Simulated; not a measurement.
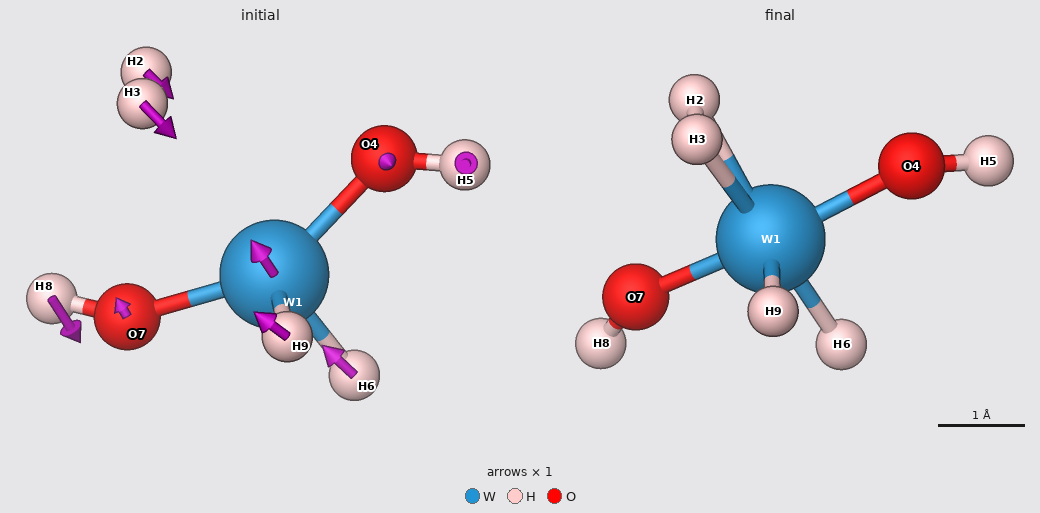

The structure of WH6O2 before (left) and after (right) a relaxation, at one scale. The purple arrows give the displacements, at their true length.

The picture is a ball-and-stick view, seen at a tilt.

The run was meant to prepare an end point of a later path (reaction) calculation, from a guessed geometry; whether the relaxed structure still is that end point isn't judged here.

Method: RKS B3LYP-D4/def2-SVP. Set-up: no spin polarisation; force threshold 0.03 eV/Å; at most 50 steps.

> Describe what moved and what it gained.

The energy falls by 0.454 eV in 12 accepted moves (15 points after the start). Largest force component: 1.6 eV/Å at the start, 0.028 eV/Å at the end. The line search rejected the trial steps at points 4, 10, 13 of the run, counted from 0. H8 moves most after the best rigid fit: 0.70 Å. Largest moves by element: H 0.70 Å, W 0.54 Å, O 0.27 Å. Among the contacts that change: W1–H2 2.916 → 1.935 Å, W1–H3 2.915 → 1.944 Å, H2–H3 0.720 → 0.875 Å, W1–H6 1.692 → 1.740 Å. New bonds form, among them: W1–H2 (2.92 → 1.93 Å), W1–H3 (2.91 → 1.94 Å). Bond angles that change, for instance: W1–O4–H5 128.7° → 145.7°, H6–W1–O7 101.3° → 86.6°, O4–W1–O7 147.5° → 160.1°.

Limits of the set-up: the start holds two separate molecules, 2.9 Å apart at their closest, whose relative position is a soft coordinate.

A run of the B3LYP-D4/def2-SVP relaxation behind this (9 atoms in its input) needed 33 s on 2 threads of Arm Neoverse V2, with a peak memory of 0.17 GiB. Launch command: `dft run input.yaml --threads 2 --pin off --max-ram 3072MiB --backend cpu --events-out ev --progress --plain --runs-dir out`. The host was shared, and the program was a development build.
